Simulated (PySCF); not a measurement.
Run report: PH2O3, frequency calculation

System: PH2O3, multiplicity 2.
Method: UKS-based PBE0, P def2-TZVP, O def2-TZVP, H def2-TZVP; non-relativistic Hamiltonian; density fitting (PySCF 2.14.0).

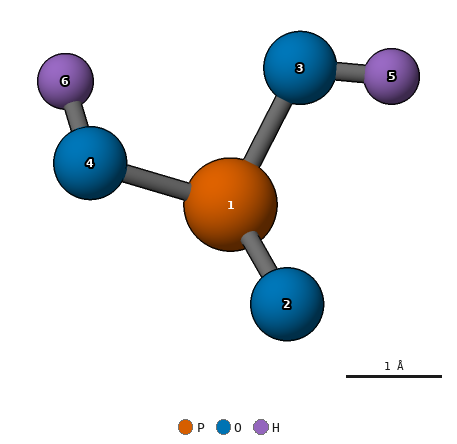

Fig. 1: The structure as given in the input (ball-and-stick view, seen at a tilt; atoms are numbered from 1 in the order of the input). Bond lengths as drawn: H–O 0.96 Å and O–P 1.47 to 1.62 Å.

Input file:
```python
from pyscf import gto, scf, dft
mol = gto.M(atom='''
P      0.071274     0.008204    -0.312035
O      1.510401     0.040907    -0.027568
O     -0.829357     1.172912     0.353618
O     -0.688286    -1.285992     0.241129
H     -0.383196     2.027461     0.327096
H     -1.642452    -1.166809     0.312590''',
    basis={'P': 'def2-TZVP', 'O': 'def2-TZVP', 'H': 'def2-TZVP'},
    charge=0, spin=1)
mf = dft.UKS(mol, xc='PBE0')
mf.grids.atom_grid = (75, 302)
aux = {'P': 'def2-universal-JKFIT', 'O': 'def2-universal-JKFIT', 'H': 'def2-universal-JKFIT'}
mf = mf.density_fit(auxbasis=aux)
mf.conv_tol = 1e-09
mf.diis_space = 10
mf.max_cycle = 60
mf.verbose = 4
mf.kernel()
```

The script is an equivalent of the set-up of the self-consistent field. The run itself was carried out by a driver, which started from the orbitals of the step before it where there was one and computed the further properties.

Machine: 4 threads of AMD EPYC (Zen 5), 32 GiB of memory available, shared host.

Launched with:
```bash
OMP_NUM_THREADS=4 python axn.py task.json out
```

Output:
```
init E= -568.02066720186
  alpha nocc = 21  HOMO = -0.257394847877038  LUMO = 0.02602222043482
  beta  nocc = 20  HOMO = -0.336486875004254  LUMO = -0.107652211986206
  HOMO = -0.257394847877  LUMO = -0.107652211986  gap/eV = 4.07470
cycle= 1 E= -568.020667201853  delta_E= 6.48e-12  |g|= 4.01e-06  |ddm|= 3.4e-06
  alpha nocc = 21  HOMO = -0.257394869886305  LUMO = 0.0260224155237307
  beta  nocc = 20  HOMO = -0.33648697826594  LUMO = -0.107652231464407
  HOMO = -0.257394869886  LUMO = -0.107652231464  gap/eV = 4.07470
Extra cycle  E= -568.020667201846  delta_E= 7.16e-12  |g|= 6.85e-06  |ddm|= 5.2e-06
converged SCF energy = -568.020667201846  <S^2> = 0.75378161  2S+1 = 2.003778
```

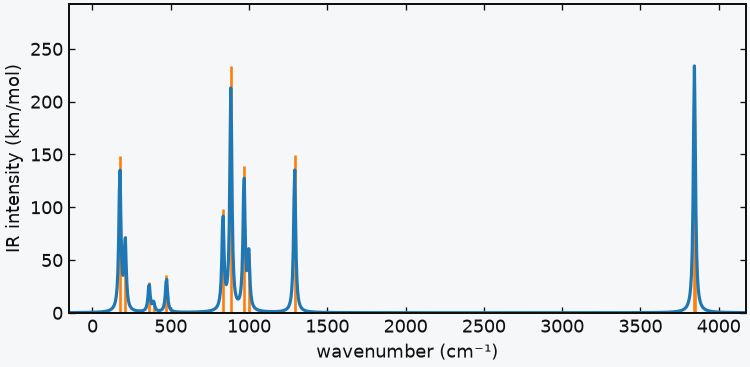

Fig. 2: Harmonic infrared spectrum, unscaled: sticks (degenerate modes added up, dark ones marked on the axis) with a Lorentzian envelope of 16 cm⁻¹ full width, scaled to the tallest stick. 12 modes from 175 to 3846 cm⁻¹, none imaginary. The strongest line is at 884 cm⁻¹ (234 km/mol). All modes, in cm⁻¹ (km/mol): 175 (148), 209 (72), 362 (30), 390 (9.7), 473 (36), 833 (98), 884 (234), 968 (139), 998 (57), 1291 (150), 3844 (176), 3846 (87).

Summary:

- outcome: converged
- total energy: −568.020667 hartree
- ⟨S²⟩: 0.754
- zero-point energy: 0.032517 hartree
- dipole moment: 3.73 D
- wavenumbers, lowest and highest: 175 and 3846 cm⁻¹
- wall time: 90 s (CPU time 5.6 min)
- peak memory: 1.9 GiB
